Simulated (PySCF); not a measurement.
# UHF/STO-3G run of PH (SMILES [PH])

Aim: the energy change on altering one bond length of PH at UHF/STO-3G, from 2 runs. Input form: a Python script.

Program for the calculation: PySCF 2.14.0.

6 further runs of the same task are left out: 6 set aside as unsound or not needed. Runs told in other sessions of the task aren't counted.

### Step 1. Starting point

PH: 2 atoms, total charge 0, spin state triplet. SMILES: `[PH]`. The coordinates come from a GFN2-xTB relaxation.

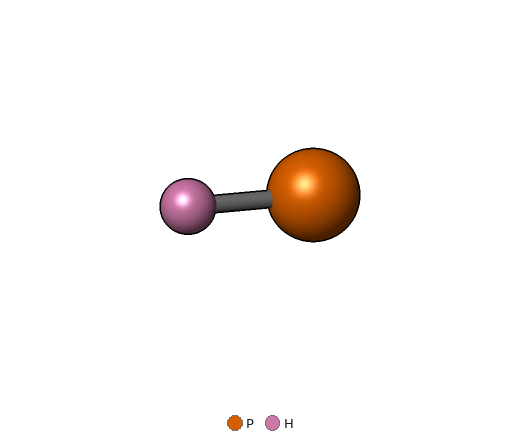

Viewed from a chosen angle; phosphorus orange, hydrogen pink.

### Step 2. The energy at UHF/STO-3G

The input, job.py:

```python
from pyscf import gto

mol = gto.M(
    atom='''
P      0.000000     0.000000     0.000000
H      0.000000     0.000000     2.643859
''',
    charge=0,
    unit='bohr',
    spin=2,
    max_memory=1860,
    verbose=4,
    basis='sto-3g',
)

mf = mol.UHF()
mf.conv_tol = 1e-10
mf.kernel()
if not mf.converged:
    mf = mf.newton().run(mf.mo_coeff, mf.mo_occ)

energy = mf.e_tot
print('Final energy', energy)
```

Command:

```console
$ OMP_NUM_THREADS=1 python job.py
```

Output:

```text
PySCF version 2.14.0

[INPUT] num. atoms = 2
[INPUT] num. electrons = 16
[INPUT] charge = 0
[INPUT] spin (= nelec alpha-beta = 2S) = 2
[INPUT] symmetry False subgroup None
[INPUT] Mole.unit = bohr
[INPUT] Symbol           X                Y                Z      unit          X                Y                Z       unit  Magmom
[INPUT]  1 P      0.000000000000   0.000000000000   0.000000000000 AA    0.000000000000   0.000000000000   0.000000000000 Bohr   0.0
[INPUT]  2 H      0.000000000000   0.000000000000   1.399069931686 AA    0.000000000000   0.000000000000   2.643859000000 Bohr   0.0

nuclear repulsion = 5.6735249497042
number of shells = 6
number of NR pGTOs = 30
number of NR cGTOs = 10
basis = sto-3g
ecp = {}

******** <class 'pyscf.scf.uhf.UHF'> ********
method = UHF
initial guess = minao
damping factor = 0
level_shift factor = 0
DIIS = <class 'pyscf.scf.diis.CDIIS'>
diis_start_cycle = 1
diis_space = 8
diis_damp = 0
SCF conv_tol = 1e-10
SCF conv_tol_grad = None
SCF max_cycles = 50
direct_scf = True
direct_scf_tol = 1e-13
number electrons alpha = 9  beta = 7
Set gradient conv threshold to 1e-05
init E= -336.864072233981
[... the frontier-level lines of each cycle are left out ...]


cycle= 1 E= -337.435887943828  delta_E= -0.572  |g|= 0.0704  |ddm|= 1.44
cycle= 2 E= -337.440712922457  delta_E= -0.00482  |g|= 0.0203  |ddm|= 0.126
cycle= 3 E= -337.441275682664  delta_E= -0.000563  |g|= 0.00877  |ddm|= 0.0393
cycle= 4 E= -337.441436758029  delta_E= -0.000161  |g|= 0.00315  |ddm|= 0.0276
cycle= 5 E= -337.441469921905  delta_E= -3.32e-05  |g|= 0.000718  |ddm|= 0.0192
cycle= 6 E= -337.441471609847  delta_E= -1.69e-06  |g|= 1.04e-05  |ddm|= 0.00556
cycle= 7 E= -337.441471609934  delta_E= -8.69e-11  |g|= 9.34e-07  |ddm|= 2.57e-05
Extra cycle  E= -337.441471609935  delta_E= -8.53e-13  |g|= 2.14e-07  |ddm|= 1.97e-06
converged SCF energy = -337.441471609935  <S^2> = 2.0104212  2S+1 = 3.0069394
Final energy -337.44147160993464
```

It took 0.76 s on 1 thread of Arm Neoverse V1, shared host; peak memory 0.12 GiB.

### Step 3. The distorted shape at the same level

The input, job.py:

```python
from pyscf import gto

molecule = gto.M(
    atom='''
P      0.000000     0.000000    -0.396521
H      0.000000     0.000000     2.643859
''',
    max_memory=1860,
    unit='bohr',
    spin=2,
    verbose=3,
    basis='sto-3g',
)

mf = molecule.UHF()
mf.conv_tol = 1e-10
mf.kernel()
if not mf.converged:
    mf = mf.newton().run(mf.mo_coeff, mf.mo_occ)

etot = mf.e_tot
print('Final energy', etot)
```

Command:

```console
$ OMP_NUM_THREADS=1 python job.py
```

Output:

```text
WARN: HOMO -0.0590412724952805 >= LUMO -0.0590412724952817

converged SCF energy = -337.422394696981  <S^2> = 2.0330844  2S+1 = 3.0219758
Final energy -337.4223946969805
```

Run time: 0.76 s. Hardware: 1 thread of Arm Neoverse V1, shared host; peak memory 0.12 GiB.

### Step 4. What came out

Level: UHF/STO-3G.

| quantity | value |
| --- | --- |
| first shape: total energy | -337.44147 Eh |
| first shape: dipole moment | 0.31 D |
| first shape: HOMO energy (highest over α and β) | -7.17 eV |
| first shape: LUMO energy (lowest over α and β) | 7.94 eV |
| first shape: ⟨S²⟩ | 2.010 |
| distorted shape: total energy | -337.42239 Eh |
| distorted shape: dipole moment | 0.05 D |
| distorted shape: HOMO energy (highest over α and β) | -7.24 eV |
| distorted shape: LUMO energy (lowest over α and β) | 7.91 eV |
| distorted shape: ⟨S²⟩ | 2.033 |
| energy change with the P1–H2 bond stretched from 1.399 to 1.609 Å | 0.519 eV |

With the P1–H2 bond stretched from 1.399 to 1.609 Å the energy rises by 0.52 eV (50.1 kJ/mol). The first shape isn't relaxed at this level, so the change isn't measured from a minimum. The minimal basis adds a large error of its own.
